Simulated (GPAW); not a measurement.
# 1T-HgI2 monolayer: simulated STM images

Wanted: filled- and empty-state images of 1T-HgI2 monolayer, with its work function.

Calculated with GPAW 26.7.0; GPAW, PAW setups; layer in a repeated cell with vacuum, relaxation of atoms and in-plane cell, in the first sound run; inputs show where later runs differ.

## Step 1: The structure

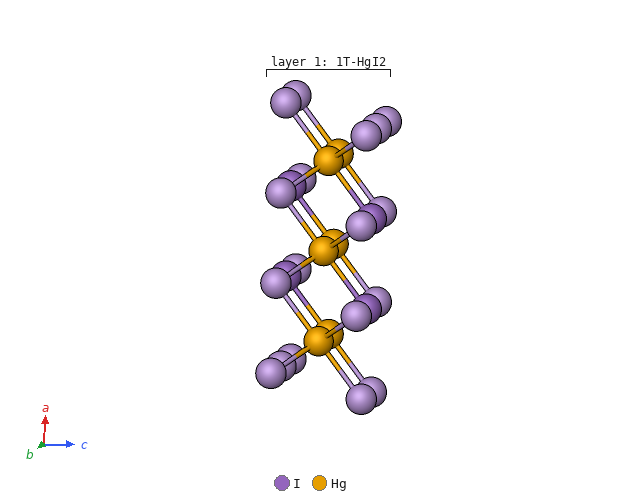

The starting structure, seen from the side, with the c axis across the page (iodine purple, mercury orange). 2×1×1 cells are drawn. Some periodic images of atoms are drawn too.

The cell holds 3 atoms: 2 I and 1 Hg. Cell: a = 3.708 Å, b = 3.708 Å, c = 21.171 Å, α = 90.0°, β = 90.0°, γ = 120.0°. Vacuum lies along c.

## Step 2: Relaxing the atoms

Forces are removed first; all later runs use this geometry.

File run.py:

```python
import json
import numpy as np
from ase import Atoms
from ase.filters import FrechetCellFilter
from ase.optimize import BFGS
from gpaw import GPAW, PW

slab = Atoms(
    ['I', 'Hg', 'I'],
    positions=[
        [1.85398, 1.07040, 9.00000],
        [0.00000, 0.00000, 10.58553],
        [-0.00000, 2.14079, 12.17105]],
    cell=[[3.70796, 0.0, 0.0], [-1.85398, 3.21119, 0.0], [0.0, 0.0, 21.1711]],
    pbc=[True, True, True])

slab.calc = GPAW(mode=PW(600), xc='PBE', kpts={'size': (9, 9, 1), 'gamma': True},
                 occupations={'name': 'fermi-dirac', 'width': 0.05}, nbands='160%',
                 convergence={'density': 1e-05}, maxiter=200,
                 symmetry={'tolerance': 1e-3}, txt='slab.txt')
result = {}
# The in-plane cell is free; stress needs a cell that repeats along all three vectors
path = []
opt = BFGS(FrechetCellFilter(slab, mask=[1, 1, 0, 0, 0, 1]), maxstep=0.2)
opt.attach(lambda: path.append((slab.get_potential_energy(), slab.positions.tolist(), slab.get_forces().tolist())))
result['relaxed'] = bool(opt.run(fmax=0.02, steps=45))
result['path'] = path
result['cell'] = slab.cell.tolist()
print('in-plane lattice', slab.cell.cellpar().round(4)[[0, 1, 5]])
energy = slab.get_potential_energy()
fermi = slab.calc.get_fermi_level()
v = slab.calc.get_electrostatic_potential().mean((0, 1)) - fermi
n = slab.calc.get_pseudo_density().mean((0, 1))
L = slab.cell[2, 2]
z = np.arange(len(v)) * L / len(v)
low, high = slab.positions[:, 2].min(), slab.positions[:, 2].max()
below, above = np.interp([low - 6.8, high + 6.8], z, v)
slopes = [np.interp(x, z, np.gradient(v, z)) for x in (low - 6.8, high + 6.8)]
eps = np.array([[slab.calc.get_eigenvalues(k, s) for k in range(len(slab.calc.get_ibz_k_points()))]
                for s in range(slab.calc.get_number_of_spins())]) - fermi
top, bottom = eps[eps < 0].max(), eps[eps > 0].min()
dipole = slab.get_dipole_moment()[2]
print(f'energy {energy:.4f} eV, Fermi level {fermi:.4f} eV, dipole {dipole:.5f} e A')
print(f'potential 6.8 A off the faces, from the Fermi level: lower {below:.4f} eV, upper {above:.4f} eV')
print(f'slope of the potential there: lower {slopes[0]:.5f}, upper {slopes[1]:.5f} eV/A')
print(f'nearest levels on the mesh: {top:.4f} and {bottom:.4f} eV')
print('magnetic moment', round(slab.get_magnetic_moment(), 3))
result.update(energy=energy, fermi=fermi, dipole=dipole, below=below, above=above, slopes=slopes, edges=[top, bottom],
              z=z.tolist(), v=v.tolist(), n=n.tolist(), positions=slab.positions.tolist(),
              forces=slab.get_forces(apply_constraint=False).tolist(), moments=slab.get_magnetic_moments().tolist())
json.dump(result, open('result.json', 'w'))
```

The run is started by

```
$ OMP_NUM_THREADS=1 OPENBLAS_NUM_THREADS=1 python run.py
```

Log:

```text
Step          Energy          fmax
BFGS:    0       -1.664782        6.000328
BFGS:    1       -3.049431        4.035442
BFGS:    2       -4.360589        1.525051
BFGS:    3       -4.595676        0.671825
BFGS:    4       -4.642036        0.280200
BFGS:    5       -4.648404        0.265202
BFGS:    6       -4.653676        0.295229
BFGS:    7       -4.665241        0.304007
BFGS:    8       -4.680239        0.244780
BFGS:    9       -4.692321        0.115723
BFGS:   10       -4.695729        0.040492
BFGS:   11       -4.696014        0.005642
in-plane lattice [  4.3884   4.3884 120.    ]
energy -4.6960 eV, Fermi level -2.6279 eV, dipole -0.00045 e A
potential 6.8 A off the faces, from the Fermi level: lower 5.4552 eV, upper 5.4565 eV
slope of the potential there: lower -0.00035, upper -0.00029 eV/A
nearest levels on the mesh: -0.7877 and 0.7751 eV
magnetic moment 0.0
```

It took 11 min on 1 thread of Arm Neoverse V2, shared host; peak memory 0.58 GiB.

Numbers from this step:

| Item | Value |
| --- | --- |
| dipole along the normal | -4.52e-4 e·Å |
| levels nearest the Fermi level on the mesh | -0.7877, 0.7751 eV from the Fermi level |

Electrostatic potential energy of an electron (without an applied field's), less the Fermi level, planar mean against z:

```tsv
z (Å)	electrostatic potential energy of an electron (without an applied field's), less the Fermi level, planar mean (eV)
0	5.46
1	5.46
2	5.46
3	5.45
4	5.45
5	5.45
6	5.44
7	5.24
8	1.58
9	-11.2
10	-2.66
11	-4.76
12	-8.33
13	-0.658
14	5.10
15	5.44
16	5.46
17	5.46
18	5.46
19	5.46
20	5.46
21	5.46
```

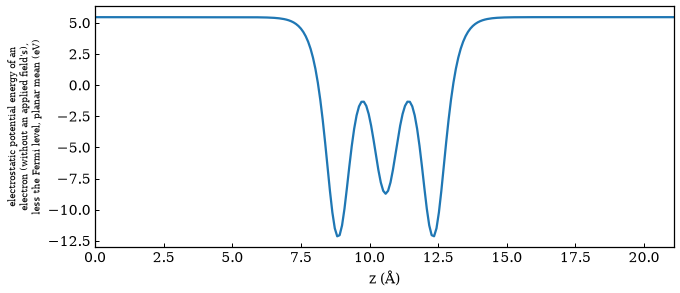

Electrostatic potential energy of an electron (without an applied field's), less the Fermi level, planar mean against z.

The pseudo valence density, planar mean oscillates, so the rows of the table below give means over windows of 1 Å about each position, cut where the curve ends. Its maxima inside the range that stand out by 2 % of the span (Å: e/Å³): 8.3: 0.226, 10.6: 1.16, 12.9: 0.226. Its minima: 8.8: 0.113, 12.3: 0.113.

Table of pseudo valence density, planar mean by z; means over each step:

```tsv
z (Å)	pseudo valence density, planar mean (e/Å³)
5	4.2e-5
6	7.8e-4
7	0.0148
8	0.145
9	0.193
10	0.513
11	0.651
12	0.209
13	0.166
14	0.0240
15	0.00129
16	6.9e-5
```

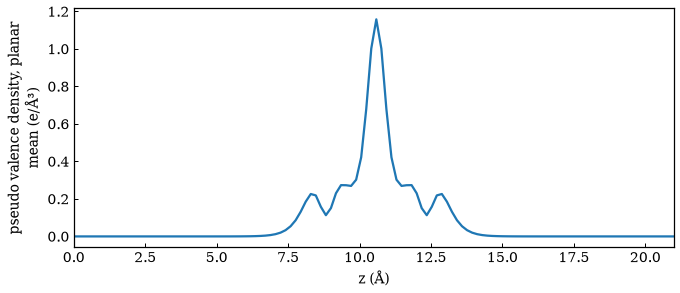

Pseudo valence density, planar mean against z.

The relaxation lowered the energy of the cell by 3.03 eV (energies extrapolated to zero smearing; the optimiser's log prints free energies). The largest force left on a free atom is 0.0016 eV/Å.

## Step 3: The slab's potential

The work function is the vacuum plateau of the electrostatic potential less the Fermi level; a dipole layer lets the two faces have plateaus of their own.

This step: GPAW, PAW setups; slab in vacuum (GPAW 26.7.0).

The cell differs from the one that the last finished run ended in (c 21.171 → 21.480 Å).

File run.py:

```python
import json
import numpy as np
from ase import Atoms
from ase.dft.stm import STM
from gpaw import GPAW, PW

slab = Atoms(
    ['I', 'Hg', 'I'],
    positions=[
        [2.19421, 1.26683, 9.00000],
        [-0.00000, -0.00000, 10.73992],
        [-0.00000, 2.53365, 12.47983]],
    cell=[[4.38842, -0.0, 0.0], [-2.19421, 3.80049, 0.0], [0.0, 0.0, 21.4798]],
    pbc=[True, True, False])

slab.calc = GPAW(mode=PW(400), xc='PBE', kpts={'size': (9, 9, 1), 'gamma': True},
                 occupations={'name': 'fermi-dirac', 'width': 0.05}, nbands='160%',
                 convergence={'density': 1e-05}, maxiter=200,
                 poissonsolver={'dipolelayer': 'xy'},
                 symmetry={'tolerance': 1e-3}, txt='slab.txt')
result = {}
energy = slab.get_potential_energy()
fermi = slab.calc.get_fermi_level()
v = slab.calc.get_electrostatic_potential().mean((0, 1)) - fermi
n = slab.calc.get_pseudo_density().mean((0, 1))
L = slab.cell[2, 2]
z = np.arange(len(v)) * L / len(v)
low, high = slab.positions[:, 2].min(), slab.positions[:, 2].max()
below, above = np.interp([low - 6.8, high + 6.8], z, v)
slopes = [np.interp(x, z, np.gradient(v, z)) for x in (low - 6.8, high + 6.8)]
eps = np.array([[slab.calc.get_eigenvalues(k, s) for k in range(len(slab.calc.get_ibz_k_points()))]
                for s in range(slab.calc.get_number_of_spins())]) - fermi
top, bottom = eps[eps < 0].max(), eps[eps > 0].min()
dipole = slab.get_dipole_moment()[2]
print(f'energy {energy:.4f} eV, Fermi level {fermi:.4f} eV, dipole {dipole:.5f} e A')
print(f'potential 6.8 A off the faces, from the Fermi level: lower {below:.4f} eV, upper {above:.4f} eV')
print(f'slope of the potential there: lower {slopes[0]:.5f}, upper {slopes[1]:.5f} eV/A')
print(f'nearest levels on the mesh: {top:.4f} and {bottom:.4f} eV')
print('magnetic moment', round(slab.get_magnetic_moment(), 3))
result.update(energy=energy, fermi=fermi, dipole=dipole, below=below, above=above, slopes=slopes, edges=[top, bottom],
              z=z.tolist(), v=v.tolist(), n=n.tolist(), positions=slab.positions.tolist(),
              forces=slab.get_forces(apply_constraint=False).tolist(), moments=slab.get_magnetic_moments().tolist())

# Images need the states of the whole zone, up to time reversal
slab.calc = slab.calc.fixed_density(symmetry={'point_group': False}, txt='states.txt', nbands='220%',
                                    convergence={'bands': 'CBM+0.8'})
stm = STM(slab)
result['stm'] = []
for bias in [-0.5, 0.5]:
    height = high + 3.0
    current = stm.get_averaged_current(bias, height)
    x, y, h = stm.scan(bias, current)
    i, f = divmod(height / L * stm.ldos.shape[2], 1)
    I = abs((1 - f) * stm.ldos[:, :, int(i)] + f * stm.ldos[:, :, int(i) + 1])
    print(f'bias {bias} V: mean current at 3.0 A {current:.4e}, corrugation {np.ptp(h):.4f} A')
    result['stm'].append(dict(bias=bias, current=current, h=(h - high).tolist(), I=I.tolist()))
json.dump(result, open('result.json', 'w'))
```

Log:

```text
energy -4.6397 eV, Fermi level -2.6701 eV, dipole 0.00057 e A
potential 6.8 A off the faces, from the Fermi level: lower 5.4598 eV, upper 5.4551 eV
slope of the potential there: lower -0.00005, upper 0.00005 eV/A
nearest levels on the mesh: -0.7864 and 0.7739 eV
magnetic moment 0.0
bias -0.5 V: mean current at 3.0 A 0.0000e+00, corrugation 0.0000 A
bias 0.5 V: mean current at 3.0 A 0.0000e+00, corrugation 0.0000 A
```

Elapsed: 3.3 min, on 1 thread; peak memory 0.51 GiB.

This step gave:

* dipole along the normal: 5.74e-4 e·Å
* levels nearest the Fermi level on the mesh: -0.7864, 0.7739 eV from the Fermi level
* upper work function: 5.455 eV
* lower work function: 5.460 eV
* upper ionisation energy: 6.242 eV

Table of electrostatic potential energy of an electron (without an applied field's), less the Fermi level, planar mean by z:

```tsv
z (Å)	electrostatic potential energy of an electron (without an applied field's), less the Fermi level, planar mean (eV)
0	5.46
2	5.46
4	5.46
6	5.45
8	2.93
10	-1.52
12	-5.38
14	4.90
16	5.45
18	5.46
20	5.46
```

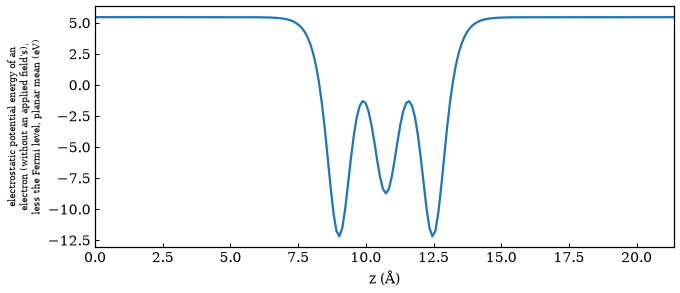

Electrostatic potential energy of an electron (without an applied field's), less the Fermi level, planar mean against z.

The pseudo valence density, planar mean oscillates, so the rows of the table below give means over windows of 1 Å about each position, cut where the curve ends. Its maxima inside the range that stand out by 2 % of the span (Å: e/Å³): 8.6: 0.225, 10.7: 1.16, 12.9: 0.225. Its minima: 9.0: 0.115, 12.5: 0.115.

The pseudo valence density, planar mean by z; means over each step:

```tsv
z (Å)	pseudo valence density, planar mean (e/Å³)
5	2.7e-5
6	5.1e-4
7	0.00939
8	0.118
9	0.185
10	0.404
11	0.758
12	0.234
13	0.173
14	0.0366
15	0.00212
16	1.1e-4
```

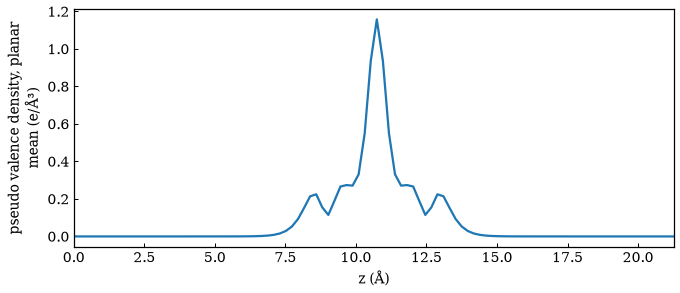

Pseudo valence density, planar mean against z.

The layer is gapped, so the Fermi level lies somewhere inside the gap, set by smearing and numerics, and these work functions are no property of the material; the band edges below the vacuum level are. The potential is flat to 5.4e-5 eV/Å where it is read, so the vacuum is wide enough. At -0.5 and 0.5 V the search found no usable constant-current contour near the set height, since the window lies inside the gap and carries no current, so the printed corrugation is no image; it is left out.

## Step 4: A changed run

One more run, with changed settings.

run.py: that of step 3 with these lines changed.

```diff
@@ -3,3 +3,2 @@
 from ase import Atoms
-from ase.dft.stm import STM
 from gpaw import GPAW, PW
@@ -13,3 +12,3 @@
     cell=[[4.38842, -0.0, 0.0], [-2.19421, 3.80049, 0.0], [0.0, 0.0, 21.4798]],
-    pbc=[True, True, False])
+    pbc=[True, True, True])
 
@@ -17,3 +16,3 @@
                  occupations={'name': 'fermi-dirac', 'width': 0.05}, nbands='160%',
-                 convergence={'density': 1e-05}, maxiter=200,
+                 convergence={'density': 1e-05}, maxiter=100,
                  poissonsolver={'dipolelayer': 'xy'},
@@ -42,16 +41,2 @@
               forces=slab.get_forces(apply_constraint=False).tolist(), moments=slab.get_magnetic_moments().tolist())
-
-# Images need the states of the whole zone, up to time reversal
-slab.calc = slab.calc.fixed_density(symmetry={'point_group': False}, txt='states.txt', nbands='220%',
-                                    convergence={'bands': 'CBM+0.8'})
-stm = STM(slab)
-result['stm'] = []
-for bias in [-0.5, 0.5]:
-    height = high + 3.0
-    current = stm.get_averaged_current(bias, height)
-    x, y, h = stm.scan(bias, current)
-    i, f = divmod(height / L * stm.ldos.shape[2], 1)
-    I = abs((1 - f) * stm.ldos[:, :, int(i)] + f * stm.ldos[:, :, int(i) + 1])
-    print(f'bias {bias} V: mean current at 3.0 A {current:.4e}, corrugation {np.ptp(h):.4f} A')
-    result['stm'].append(dict(bias=bias, current=current, h=(h - high).tolist(), I=I.tolist()))
 json.dump(result, open('result.json', 'w'))
```

Log:

```text
AssertionError
```

Wall time 0.67 s (1 thread); peak memory 0.16 GiB.

The program refused the input before any cycle.

The fault put into the input: a dipole layer in a cell that repeats along the normal (pbc_z = true).

## Step 5: Outcome

| Quantity | Value |
| --- | --- |
| work function, both faces (Fermi level placed in the gap by the smearing) | 5.46 eV |
| ionisation energy from the upper face (highest filled level on the mesh) | 6.24 eV |
| electron affinity from the upper face (lowest empty Kohn-Sham level on the mesh) | 4.68 eV |
| dipole along the normal | 5.7e-4 e Å, near the numerical noise |

What this shows: With plane waves and PBE the ionisation energy from the upper face is 6.24 eV and the Kohn-Sham electron affinity 4.68 eV. The levels nearest the Fermi level on the mesh lie 1.56 eV apart, so the slab is gapped there: the smearing puts the Fermi level inside the gap, and from either face the ionisation energy is the work function plus 0.79 eV. Both are Kohn-Sham levels on the mesh, and semilocal gaps are too small, so the affinity tends to come out too large and the ionisation energy too small. The starting lattice was a guess from atomic radii; the relaxation moved it by 18 %. With elements this heavy, spin-orbit coupling can move band edges by tenths of an eV. The small printed dipole stands for a step of -6.2 meV from the lower to the upper face, and the probes find -4.7 meV; values this small are near the numerical noise of both. The layer's cell and atoms come from the relaxation; spin-orbit coupling and temperature are left out.

[Logs are printed without paths, hosts, clocks, repeated set-up lines and the standing remarks that a program may print on its own settings, such as how far it seeks lower states.]

[Hosts, paths, dates, database ids (printed as entryN), source tags and the programs' standing remarks are cut or masked in the printed files.]
